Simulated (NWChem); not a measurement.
**Energy and gradient calculation, with input and output: C₂H₉BOSi**

- system: C₂H₉BOSi
- method: MP2/pcseg-1, RHF (NWChem 7.3.0)

The geometry comes from this level: PBE0-D4/def2-TZVP.

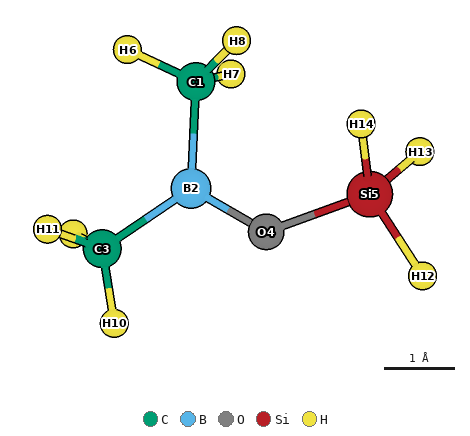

Figure 1. The structure as given in the input (ball-and-stick view, seen at a tilt; atoms are numbered from 1 in the order of the input). Bond lengths as drawn: B–C 1.57 to 1.58 Å, B–O 1.37 Å, C–H 1.09 to 1.10 Å, H–Si 1.48 to 1.49 Å and O–Si 1.65 Å.

### Input file
```python
from ase.io import read
from ase.calculators.nwchem import NWChem

molecule = read('calc.xyz')

calc = NWChem(
    label='calc',
    theory='mp2',
    memory='2200 mb',
    basis='pcseg-1',
    basispar='spherical bse',
    scf={'nopen': '0', 'rhf': None, 'thresh': '1e-08', 'maxiter': '80'},
    mp2={'freeze': 'core 9', 'tight': None},
)
molecule.calc = calc

forces = molecule.get_forces()
print("Total energy (eV):", round(molecule.get_potential_energy(), 6))
print("forces (eV/A):")
for s, f in zip(molecule.symbols, forces):
    print(f"{s:2s} {f[0]:10.5f} {f[1]:10.5f} {f[2]:10.5f}")
```

### File calc.xyz
```
14

C     -1.341400     0.646400    -0.028300
B     -0.252100    -0.486200     0.087200
C     -0.634100    -1.988400     0.322100
O      1.075300    -0.176100    -0.031500
Si     1.874500     1.247200    -0.263700
H     -2.297200     0.368000     0.419900
H     -1.536800     0.832700    -1.092800
H     -1.023900     1.603500     0.397400
H     -1.478800    -2.293400    -0.303400
H      0.197400    -2.677000     0.164700
H     -0.978800    -2.108400     1.357200
H      3.316800     0.926600    -0.369800
H      1.415600     1.909300    -1.512900
H      1.650500     2.166500     0.882700
```

### File calc.nwi
```
title "calc"

permanent_dir calc

scratch_dir calc

start calc

geometry units angstrom nocenter noautosym noautoz
  C  -1.3413999999999999e+00 6.4639999999999997e-01 -2.8299999999999999e-02
  B  -2.5209999999999999e-01 -4.8620000000000002e-01 8.7200000000000000e-02
  C  -6.3410000000000000e-01 -1.9883999999999999e+00 3.2210000000000000e-01
  O  1.0752999999999999e+00 -1.7610000000000001e-01 -3.1500000000000000e-02
  Si 1.8745000000000001e+00 1.2472000000000001e+00 -2.6369999999999999e-01
  H  -2.2972000000000001e+00 3.6799999999999999e-01 4.1990000000000000e-01
  H  -1.5367999999999999e+00 8.3270000000000000e-01 -1.0928000000000000e+00
  H  -1.0239000000000000e+00 1.6034999999999999e+00 3.9739999999999998e-01
  H  -1.4787999999999999e+00 -2.2934000000000001e+00 -3.0340000000000000e-01
  H  1.9739999999999999e-01 -2.6770000000000000e+00 1.6470000000000001e-01
  H  -9.7880000000000000e-01 -2.1084000000000001e+00 1.3572000000000000e+00
  H  3.3168000000000002e+00 9.2659999999999998e-01 -3.6980000000000002e-01
  H  1.4156000000000000e+00 1.9093000000000000e+00 -1.5128999999999999e+00
  H  1.6505000000000001e+00 2.1665000000000001e+00 8.8270000000000004e-01
end

memory 2200 mb

basis spherical bse noprint
   * library pcseg-1
end

scf
  nopen 0
  rhf
  thresh 1e-08
  maxiter 80
end
mp2
  freeze core 9
  tight
end

task mp2 gradient
```

Run on 1 thread of Intel Xeon @ 2.90GHz (Ice Lake), 16 GiB of memory available, shared host.

Launched with:
```bash
export ASE_NWCHEM_COMMAND="nwchem PREFIX.nwi > PREFIX.nwo"
python run.py
```

### What the program printed
```
Total energy (eV): -12793.118287
forces (eV/A):
C    -0.03137    0.04412   -0.04705
B    -0.30961   -0.13102    0.05852
C    -0.05209   -0.01507    0.03029
O    -0.18471   -0.82687    0.11380
Si    0.72202    1.05318   -0.18101
H    -0.04726   -0.01116    0.03245
H    -0.00843   -0.00293   -0.03841
H    -0.01481    0.02576    0.04103
H    -0.02463   -0.00864   -0.04458
H     0.04885   -0.02463   -0.01764
H     0.00427    0.00345    0.03666
H    -0.15951    0.05096    0.01039
H     0.03800   -0.06587    0.12372
H     0.01923   -0.09127   -0.11817
```

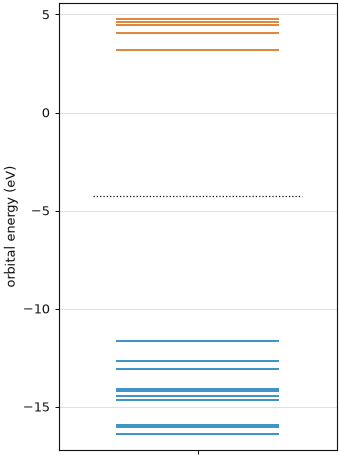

Figure 2. Orbital energies near the frontier (SCF reference); the dotted line parts filled from empty levels, and levels within 0.02 eV of each other stand side by side. Highest filled −11.66 eV, lowest empty 3.19 eV, 14.85 eV apart.

### Summary

```csv
quantity,value
outcome,converged
total energy,−470.138429 hartree
SCF energy,−469.490030 hartree
correlation energy,−0.648399 hartree
basis functions,119
largest force,1.290 eV/Å
HOMO of the SCF reference,−11.66 eV
LUMO of the SCF reference,3.19 eV
wall time,79 s
peak memory,0.59 GiB
```
